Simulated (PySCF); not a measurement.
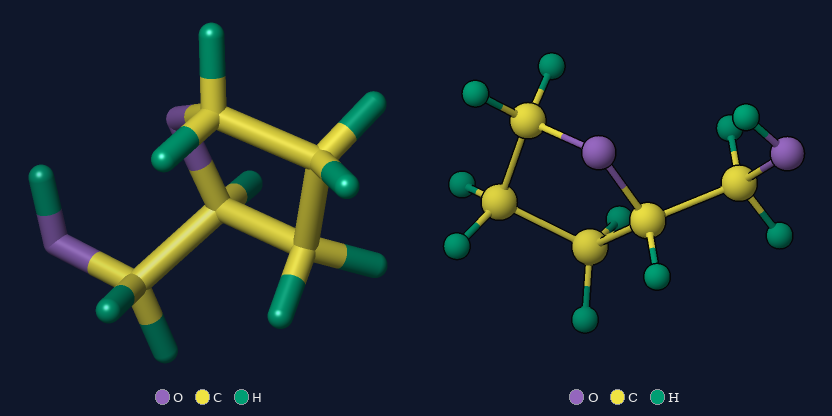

Source: calculation with PySCF.

Both panels show the same species.

Identify the structure.

Formula C5H10O2. As SMILES it reads `OC[C@@H]1CCCO1`. Independent rings (smallest set): 1 of 5 members. Among its groups: alcohol, ether. This geometry has C1 symmetry. Coordination: 2 O bent; 5 C tetrahedral.

The PBE0-D3(BJ)/def2-TZVP geometry optimisation behind this (17 atoms in its input) needed 3.8 min of wall time on 2 threads of Intel Xeon Platinum 8375C, with a peak memory of 1.7 GiB. The host was shared with other jobs.
